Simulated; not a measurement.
**Run report: C2HF3O2, nudged elastic band**

System: C2HF3O2, SMILES O=COC(F)(F)F.
Method: wB97/LANL2DZ, RKS.

The starting geometry was optimised with wB97/LANL2DZ. Figures and captions count atoms from 1; the log counts them from 0 in places.

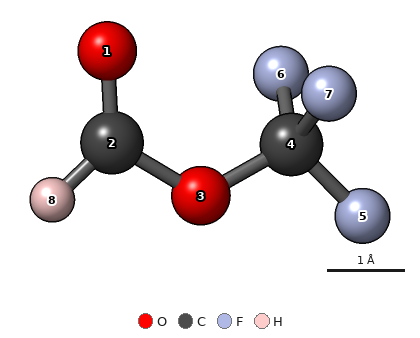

**Figure 1.** The structure as given in the input (ball-and-stick view, seen at a tilt; atoms are numbered from 1 in the order of the input).

Results in brief:

- outcome: converged
- highest image above the start: 0.312 eV
- highest image above the end: 0.234 eV
- dipole moment (one image of the band): 2.70 D
- hardware: 1 thread of Arm Neoverse V2, 128 GiB of memory available, shared host
- wall time: 22 min
- peak memory: 0.19 GiB

Input:
```yaml
crystal:
  periodic: [false, false, false]
  atoms:
    - symbol: O
      position_ang: [0.904761, -1.045603, 1.356835]
    - symbol: C
      position_ang: [-0.000900, -1.308812, 0.592159]
    - symbol: O
      position_ang: [-0.539222, -0.402640, -0.360878]
    - symbol: C
      position_ang: [-0.048971, 0.891149, -0.487999]
    - symbol: F
      position_ang: [-0.766221, 1.513775, -1.483351]
    - symbol: F
      position_ang: [-0.197018, 1.626814, 0.680002]
    - symbol: F
      position_ang: [1.293553, 0.912336, -0.841037]
    - symbol: H
      position_ang: [-0.553981, -2.244018, 0.488469]
basis:
  gaussian:
    orbitals: LANL2DZ.json
neb:
  images: 5
  max_iterations: 60
  optimiser: fire
  final_atoms:
    - {symbol: O, position_ang: [-0.366565, -2.389569, 0.740614]}
    - {symbol: C, position_ang: [0.041504, -1.259766, 0.610548]}
    - {symbol: O, position_ang: [-0.553378, -0.404877, -0.374215]}
    - {symbol: C, position_ang: [-0.074827, 0.879312, -0.507954]}
    - {symbol: F, position_ang: [-0.770818, 1.524380, -1.492567]}
    - {symbol: F, position_ang: [-0.199178, 1.605803, 0.680891]}
    - {symbol: F, position_ang: [1.285274, 0.894841, -0.834214]}
    - {symbol: H, position_ang: [0.848174, -0.774490, 1.174042]}
hamiltonian:
  xc: {name: wB97}
```

Command:
```bash
dft run run.yaml --threads 1 --pin off --max-ram 2610MiB --events-out events.jsonl --progress --plain --runs-dir runs
```

Log:
```
Functional definition: wB97
  name "wB97"
  parameter omega = 0.4/bohr
  parameter cx1 = 1.13116
  parameter cx2 = -2.74915
  parameter cx3 = 12.0900
  parameter cx4 = -5.71642
  parameter css1 = -2.55352
  parameter css2 = 11.8926
  parameter css3 = -26.9452
  parameter css4 = 17.0927
  parameter cos1 = 3.99051
  parameter cos2 = -17.0066
  parameter cos3 = 1.07292
  parameter cos4 = 8.88211
  exchange = spin_sum(e_x_unif_sr(omega)*poly(b97_u_x, 1, cx1, cx2, cx3, cx4)) + exact_x_lr(omega)
  correlation = spin_sum(e_c_pw_same_spin*poly(b97_u_same, 1, css1, css2, css3, css4))
      + integral(e_c_pw_opposite_spin*poly(b97_u_opposite, 1, cos1, cos2, cos3, cos4))
907 factors; integrals over basis functions are off by at most 2.5e-4 eV
348 factors; integrals over basis functions are off by at most 1.5e-6 eV
mean field evaluation 1: about -14322.5986 eV, gradient 6.3e1 eV
mean field evaluation 2: about -14320.6207 eV, gradient 7.9e1 eV
mean field evaluation 4: about -14331.4271 eV, gradient 3.4e0 eV
mean field evaluation 8: about -14331.4321 eV, gradient 1.2e-1 eV
mean field evaluation 16: about -14331.4322 eV, gradient 4.3e-5 eV
mean field -14331.43215698 eV, -526.6704175752 hartree, gradient 4.3e-5 eV, S^2 0.000000; 0 other end points of the search recorded, 0 dependent functions left out
the calculation of the forces begins
reference -14331.43215086 eV, -526.6704173505 hartree; 28, 28 occupied and 37, 37 virtual orbitals, 907 factors
907 factors; integrals over basis functions are off by at most 1.9e-4 eV
348 factors; integrals over basis functions are off by at most 1.3e-6 eV
mean field evaluation 32: about -14331.3542 eV, gradient 2.6e-5 eV
mean field -14331.35424964 eV, -526.6675545336 hartree, gradient 2.6e-5 eV, S^2 0.000000; 0 other end points of the search recorded, 0 dependent functions left out
[... from here on the field's lines of each further geometry are left out, up to the last ...]
NEB iter   1: max|band force component| = 1.038e0 eV/Å  barrier→ = 0.3500 eV  barrier← = 0.2721 eV  Δτ_max = 0.0153 Å  (199 SCF iters)
NEB iter   2: max|band force component| = 6.681e-1 eV/Å  barrier→ = 0.3310 eV  barrier← = 0.2530 eV  Δτ_max = 0.0168 Å  (167 SCF iters)
NEB iter   3: max|band force component| = 5.996e-1 eV/Å  barrier→ = 0.3237 eV  barrier← = 0.2458 eV  Δτ_max = 0.0023 Å  (170 SCF iters)
NEB iter   4: max|band force component| = 4.283e-1 eV/Å  barrier→ = 0.3211 eV  barrier← = 0.2431 eV  CI = image 3  Δτ_max = 0.0041 Å  (136 SCF iters)
NEB iter   5: max|band force component| = 1.919e-1 eV/Å  barrier→ = 0.3181 eV  barrier← = 0.2402 eV  CI = image 3  Δτ_max = 0.0050 Å  (165 SCF iters)
NEB iter   6: max|band force component| = 2.199e-1 eV/Å  barrier→ = 0.3166 eV  barrier← = 0.2387 eV  CI = image 3  Δτ_max = 0.0002 Å  (164 SCF iters)
NEB iter   7: max|band force component| = 1.925e-1 eV/Å  barrier→ = 0.3165 eV  barrier← = 0.2385 eV  CI = image 3  Δτ_max = 0.0004 Å  (115 SCF iters)
NEB iter   8: max|band force component| = 1.523e-1 eV/Å  barrier→ = 0.3162 eV  barrier← = 0.2383 eV  CI = image 3  Δτ_max = 0.0006 Å  (119 SCF iters)
NEB iter   9: max|band force component| = 1.460e-1 eV/Å  barrier→ = 0.3159 eV  barrier← = 0.2380 eV  CI = image 3  Δτ_max = 0.0008 Å  (124 SCF iters)
NEB iter  10: max|band force component| = 1.406e-1 eV/Å  barrier→ = 0.3156 eV  barrier← = 0.2377 eV  CI = image 3  Δτ_max = 0.0010 Å  (131 SCF iters)
NEB iter  11: max|band force component| = 1.654e-1 eV/Å  barrier→ = 0.3153 eV  barrier← = 0.2374 eV  CI = image 3  Δτ_max = 0.0011 Å  (127 SCF iters)
NEB iter  12: max|band force component| = 1.845e-1 eV/Å  barrier→ = 0.3150 eV  barrier← = 0.2371 eV  CI = image 3  Δτ_max = 0.0014 Å  (130 SCF iters)
NEB iter  13: max|band force component| = 1.660e-1 eV/Å  barrier→ = 0.3146 eV  barrier← = 0.2367 eV  CI = image 3  Δτ_max = 0.0018 Å  (127 SCF iters)
NEB iter  14: max|band force component| = 1.196e-1 eV/Å  barrier→ = 0.3141 eV  barrier← = 0.2362 eV  CI = image 3  Δτ_max = 0.0022 Å  (130 SCF iters)
NEB iter  15: max|band force component| = 1.090e-1 eV/Å  barrier→ = 0.3137 eV  barrier← = 0.2358 eV  CI = image 3  Δτ_max = 0.0026 Å  (131 SCF iters)
NEB iter  16: max|band force component| = 1.435e-1 eV/Å  barrier→ = 0.3132 eV  barrier← = 0.2353 eV  CI = image 3  Δτ_max = 0.0031 Å  (131 SCF iters)
NEB iter  17: max|band force component| = 1.311e-1 eV/Å  barrier→ = 0.3128 eV  barrier← = 0.2349 eV  CI = image 3  Δτ_max = 0.0035 Å  (132 SCF iters)
NEB iter  18: max|band force component| = 6.303e-2 eV/Å  barrier→ = 0.3124 eV  barrier← = 0.2345 eV  CI = image 3  Δτ_max = 0.0040 Å  (133 SCF iters)
NEB iter  19: max|band force component| = 9.876e-2 eV/Å  barrier→ = 0.3122 eV  barrier← = 0.2343 eV  CI = image 3  Δτ_max = 0.0044 Å  (135 SCF iters)
NEB iter  20: max|band force component| = 9.819e-2 eV/Å  barrier→ = 0.3121 eV  barrier← = 0.2342 eV  CI = image 3  Δτ_max = 0.0004 Å  (134 SCF iters)
NEB iter  21: max|band force component| = 7.115e-2 eV/Å  barrier→ = 0.3121 eV  barrier← = 0.2342 eV  CI = image 3  Δτ_max = 0.0008 Å  (118 SCF iters)
NEB iter  22: max|band force component| = 7.027e-2 eV/Å  barrier→ = 0.3121 eV  barrier← = 0.2341 eV  CI = image 3  Δτ_max = 0.0011 Å  (123 SCF iters)
NEB iter  23: max|band force component| = 6.874e-2 eV/Å  barrier→ = 0.3120 eV  barrier← = 0.2341 eV  CI = image 3  Δτ_max = 0.0015 Å  (119 SCF iters)
NEB iter  24: max|band force component| = 6.630e-2 eV/Å  barrier→ = 0.3120 eV  barrier← = 0.2341 eV  CI = image 3  Δτ_max = 0.0018 Å  (119 SCF iters)
NEB iter  25: max|band force component| = 6.271e-2 eV/Å  barrier→ = 0.3119 eV  barrier← = 0.2340 eV  CI = image 3  Δτ_max = 0.0020 Å  (118 SCF iters)
NEB iter  26: max|band force component| = 5.798e-2 eV/Å  barrier→ = 0.3119 eV  barrier← = 0.2340 eV  CI = image 3  Δτ_max = 0.0026 Å  (122 SCF iters)
NEB iter  27: max|band force component| = 5.362e-2 eV/Å  barrier→ = 0.3119 eV  barrier← = 0.2340 eV  CI = image 3  Δτ_max = 0.0032 Å  (132 SCF iters)
NEB iter  28: max|band force component| = 5.385e-2 eV/Å  barrier→ = 0.3119 eV  barrier← = 0.2340 eV  CI = image 3  Δτ_max = 0.0004 Å  (130 SCF iters)
NEB iter  29: max|band force component| = 5.415e-2 eV/Å  barrier→ = 0.3118 eV  barrier← = 0.2339 eV  CI = image 3  Δτ_max = 0.0008 Å  (117 SCF iters)
NEB iter  30: max|band force component| = 5.520e-2 eV/Å  barrier→ = 0.3118 eV  barrier← = 0.2339 eV  CI = image 3  Δτ_max = 0.0004 Å  (116 SCF iters)
NEB iter  31: max|band force component| = 5.248e-2 eV/Å  barrier→ = 0.3118 eV  barrier← = 0.2339 eV  CI = image 3  Δτ_max = 0.0008 Å  (115 SCF iters)
NEB iter  32: max|band force component| = 5.069e-2 eV/Å  barrier→ = 0.3118 eV  barrier← = 0.2339 eV  CI = image 3  Δτ_max = 0.0004 Å  (115 SCF iters)
NEB iter  33: max|band force component| = 5.084e-2 eV/Å  barrier→ = 0.3118 eV  barrier← = 0.2339 eV  CI = image 3  Δτ_max = 0.0008 Å  (118 SCF iters)
NEB iter  34: max|band force component| = 5.131e-2 eV/Å  barrier→ = 0.3118 eV  barrier← = 0.2339 eV  CI = image 3  Δτ_max = 0.0004 Å  (115 SCF iters)
the calculation of the forces begins
reference -14331.24489903 eV, -526.6635359725 hartree; 28, 28 occupied and 37, 37 virtual orbitals, 907 factors
these checks for a lower state are left out or cut short: stability, starts, cluster_reference, orbital_swaps, neighbouring_geometries, increment
907 factors; integrals over basis functions are off by at most 2.4e-4 eV
348 factors; integrals over basis functions are off by at most 1.3e-6 eV
mean field evaluation 1312: about -14331.3412 eV, gradient 8.7e-2 eV
mean field -14331.34124153 eV, -526.6670764942 hartree, gradient 5.6e-6 eV, S^2 0.000000; 0 other end points of the search recorded, 0 dependent functions left out
the calculation of the forces begins
reference -14331.34123542 eV, -526.6670762698 hartree; 28, 28 occupied and 37, 37 virtual orbitals, 907 factors
NEB iter  35: max|band force component| = 4.899e-2 eV/Å  barrier→ = 0.3118 eV  barrier← = 0.2339 eV  CI = image 3  CI's point: of a kind that is not told: the force calls were inconclusive, a negative curvature could not be distinguished from the path's own, the only one lies far off the path, or fixed occupations may fill a level only in part  Δτ_max = 0.0000 Å  (1086 SCF iters)
```

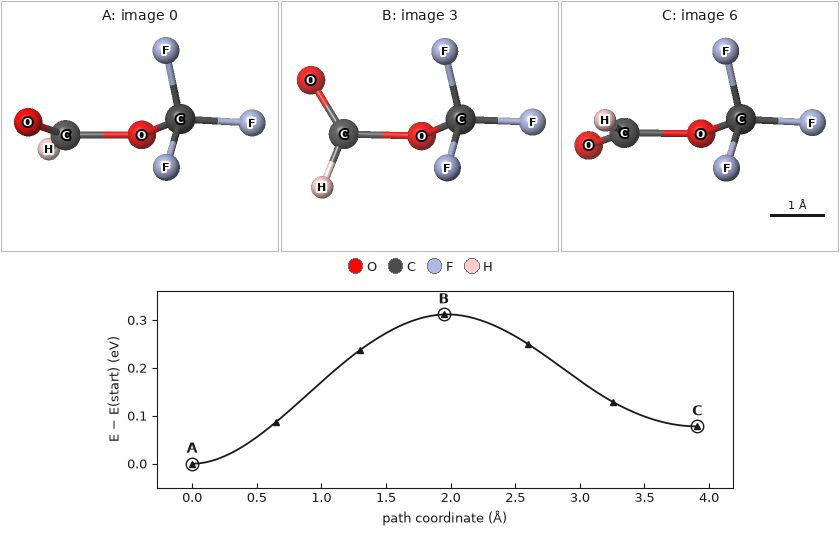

**Figure 2.** Images of the last band (counted from 0; ball-and-stick, seen at a tilt) above the energy along the path; the line is a cubic interpolation that uses the forces. The highest image is number 3, 0.312 eV above the start and 0.234 eV above the end (the climbing image); the end lies 0.078 eV above the start. The path is 3.91 Å long. The band converged in 35 iterations.

```
Total energy: -14331.12035723 eV, -526.6589591461 hartree
Atom 0 at    -0.260197    -1.130624     1.928424 Å, force     0.001727    -0.008235     0.006330 eV/Å
Atom 1 at    -0.061078    -1.229008     0.741185 Å, force     0.004684    -0.003293    -0.000058 eV/Å
Atom 2 at    -0.666198    -0.315057    -0.208289 Å, force     0.007517     0.004444     0.008216 eV/Å
Atom 3 at    -0.036066     0.841137    -0.576151 Å, force     0.001258     0.003241     0.000499 eV/Å
Atom 4 at    -0.845463     1.548629    -1.429303 Å, force    -0.001031    -0.005425    -0.005537 eV/Å
Atom 5 at     0.284272     1.652455     0.511328 Å, force    -0.005240     0.014012    -0.005908 eV/Å
Atom 6 at     1.175394     0.580423    -1.237201 Å, force     0.003005     0.001344     0.004385 eV/Å
Atom 7 at     0.501337    -2.004954     0.214207 Å, force    -0.011919    -0.006088    -0.007926 eV/Å
Dipole moment:     0.200119    -0.506436    -0.138209 e Å
this run last wrote the band of iteration 35 to runs//neb_band.json
```

The last band as extended XYZ (Å, eV, eV/Å):
```
8
Properties=species:S:1:pos:R:3:forces:R:3 image=0 energy=-14331.43216
O     0.9048   -1.0456    1.3568    0.0012  -0.0011   0.0016
C    -0.0009   -1.3088    0.5922    0.0001   0.0019  -0.0009
O    -0.5392   -0.4026   -0.3609   -0.0008   0.0019  -0.0015
C    -0.0490    0.8911   -0.4880    0.0045  -0.0027   0.0043
F    -0.7662    1.5138   -1.4834   -0.0028   0.0024  -0.0037
F    -0.1970    1.6268    0.6800   -0.0005  -0.0014  -0.0008
F     1.2936    0.9123   -0.8410   -0.0018  -0.0006   0.0004
H    -0.5540   -2.2440    0.4885    0.0000  -0.0003   0.0006
8
Properties=species:S:1:pos:R:3:forces:R:3 image=1 energy=-14331.34540
O     0.5600   -0.9703    1.6468    0.1030   0.0224  -0.0482
C    -0.0201   -1.2955    0.6328    0.0027  -0.0097  -0.0044
O    -0.5670   -0.3839   -0.3194    0.0635  -0.0298  -0.0506
C    -0.0515    0.8875   -0.5024    0.0128   0.0040  -0.0010
F    -0.8201    1.5275   -1.4469    0.0036  -0.0152  -0.0112
F    -0.0338    1.6682    0.6420   -0.0638  -0.0175   0.0216
F     1.2579    0.8111   -0.9779    0.0288   0.0810   0.0277
H    -0.2333   -2.3015    0.2693   -0.1506  -0.0352   0.0661
8
Properties=species:S:1:pos:R:3:forces:R:3 image=2 energy=-14331.19506
O     0.1435   -1.0005    1.8475    0.0752   0.0593  -0.0084
C    -0.0411   -1.2720    0.6829    0.0012  -0.0169  -0.0038
O    -0.6076   -0.3555   -0.2734    0.0705  -0.0326  -0.0515
C    -0.0462    0.8708   -0.5343    0.0122   0.0093   0.0003
F    -0.8455    1.5443   -1.4265   -0.0106  -0.0114   0.0003
F     0.1317    1.6697    0.5875   -0.0452  -0.0039   0.0225
F     1.2194    0.7075   -1.1144    0.0274   0.0828   0.0099
H     0.1377   -2.2213    0.1749   -0.1308  -0.0867   0.0308
8
Properties=species:S:1:pos:R:3:forces:R:3 image=3 energy=-14331.12036
O    -0.2602   -1.1306    1.9284    0.0017  -0.0082   0.0063
C    -0.0611   -1.2290    0.7412    0.0047  -0.0033  -0.0001
O    -0.6662   -0.3151   -0.2083    0.0075   0.0044   0.0082
C    -0.0361    0.8411   -0.5762    0.0013   0.0032   0.0005
F    -0.8455    1.5486   -1.4293   -0.0010  -0.0054  -0.0055
F     0.2843    1.6525    0.5113   -0.0052   0.0140  -0.0059
F     1.1754    0.5804   -1.2372    0.0030   0.0013   0.0044
H     0.5013   -2.0050    0.2142   -0.0119  -0.0061  -0.0079
8
Properties=species:S:1:pos:R:3:forces:R:3 image=4 energy=-14331.18252
O    -0.5809   -1.3673    1.8844   -0.0454  -0.1092  -0.0111
C    -0.0893   -1.1792    0.7979   -0.0022   0.0111   0.0043
O    -0.7146   -0.2620   -0.1282   -0.0382   0.0466   0.0663
C    -0.0203    0.8133   -0.6130   -0.0027  -0.0010   0.0042
F    -0.8334    1.5439   -1.4399    0.0153  -0.0061  -0.0179
F     0.4303    1.6391    0.4195    0.0317   0.0321  -0.0338
F     1.1217    0.4406   -1.3378   -0.0168  -0.0772   0.0129
H     0.7785   -1.6853    0.3614    0.0584   0.1037  -0.0249
8
Properties=species:S:1:pos:R:3:forces:R:3 image=5 energy=-14331.30282
O    -0.7706   -1.6507    1.7181   -0.0116  -0.0958  -0.0458
C    -0.1181   -1.1352    0.8417   -0.0068   0.0088   0.0016
O    -0.7504   -0.2059   -0.0528   -0.0313   0.0451   0.0581
C    -0.0075    0.7915   -0.6366   -0.0033   0.0006   0.0090
F    -0.8195    1.5503   -1.4358    0.0183  -0.0029  -0.0149
F     0.5774    1.6175    0.3267    0.0303   0.0225  -0.0277
F     1.0456    0.2973   -1.4169   -0.0220  -0.0735   0.0233
H     0.9349   -1.3218    0.5997    0.0265   0.0952  -0.0036
8
Properties=species:S:1:pos:R:3:forces:R:3 image=6 energy=-14331.35425
O    -0.3579   -2.4029    0.7562   -0.0006  -0.0013   0.0000
C     0.0400   -1.2708    0.6148    0.0036   0.0036   0.0018
O    -0.5661   -0.4296   -0.3749   -0.0068  -0.0025  -0.0054
C    -0.0990    0.8574   -0.5216    0.0013  -0.0075   0.0048
F    -0.8044    1.4880   -1.5090    0.0058  -0.0015   0.0064
F    -0.2248    1.5931    0.6614    0.0004   0.0052  -0.0052
F     1.2596    0.8817   -0.8535   -0.0024   0.0065  -0.0023
H     0.8447   -0.7739    1.1708   -0.0012  -0.0024  -0.0002
```

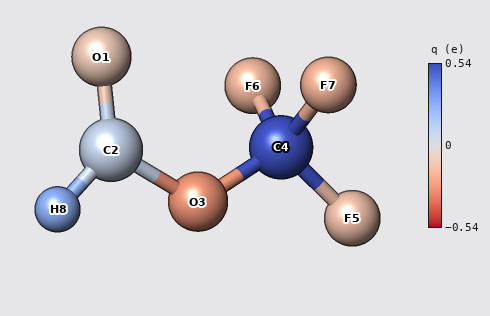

**Figure 3.** Mulliken charges, as the colour of each atom (ball-and-stick view, seen at a tilt; atoms are numbered from 1 in the order of the input). By element: O −0.27 to −0.10, C +0.08 to +0.51, F −0.18 to −0.13 and H +0.26 e.
